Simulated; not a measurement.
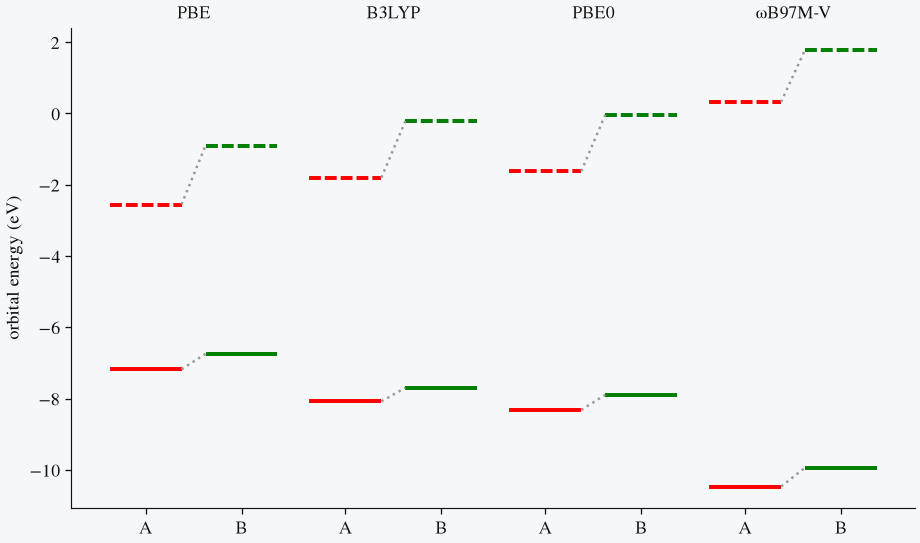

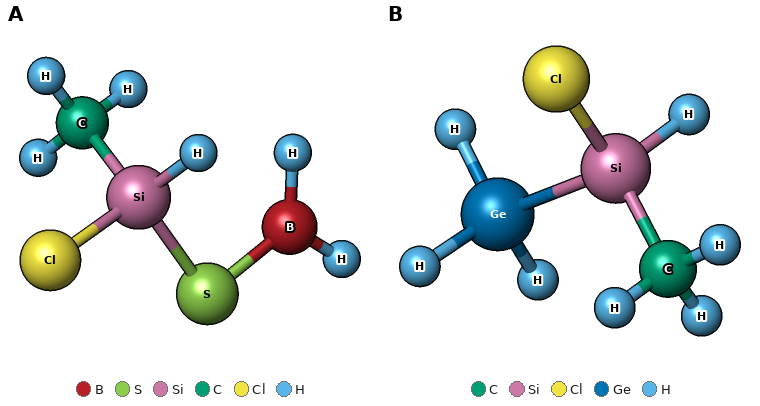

One change: A, CH₆BClSSi (SMILES BS[Si@@H](C)Cl), becomes B, CH₇ClGeSi (SMILES C[Si@H](Cl)[GeH3]). BH₂S (bound through S) on Si is replaced by GeH₃. HOMO (solid) and LUMO (dashed) computed in def2-TZVPP at PBE0-D4/def2-TZVP geometries, both minima by their frequencies, gas phase. Empty levels above zero depend strongly on the basis.

**What does the change do to HOMO and LUMO?**

PBE: the HOMO rises by 0.43 eV, the LUMO rises by 1.66 eV, and the separation goes from 4.62 to 5.85 eV. B3LYP: the HOMO rises by 0.38 eV, the LUMO rises by 1.58 eV, and the separation goes from 6.28 to 7.48 eV. PBE0: the HOMO rises by 0.42 eV, the LUMO rises by 1.58 eV, and the separation goes from 6.70 to 7.85 eV. ωB97M-V: the HOMO rises by 0.53 eV, the LUMO rises by 1.47 eV, and the separation goes from 10.79 to 11.73 eV.

**Do the functionals agree on the effect?**

They agree on the direction for both levels; the HOMO shift lies between 0.38 and 0.53 eV and the LUMO shift between 1.47 and 1.66 eV, while the separations themselves differ by up to 6.2 eV between functionals.

Note: one conformer of each flexible molecule.
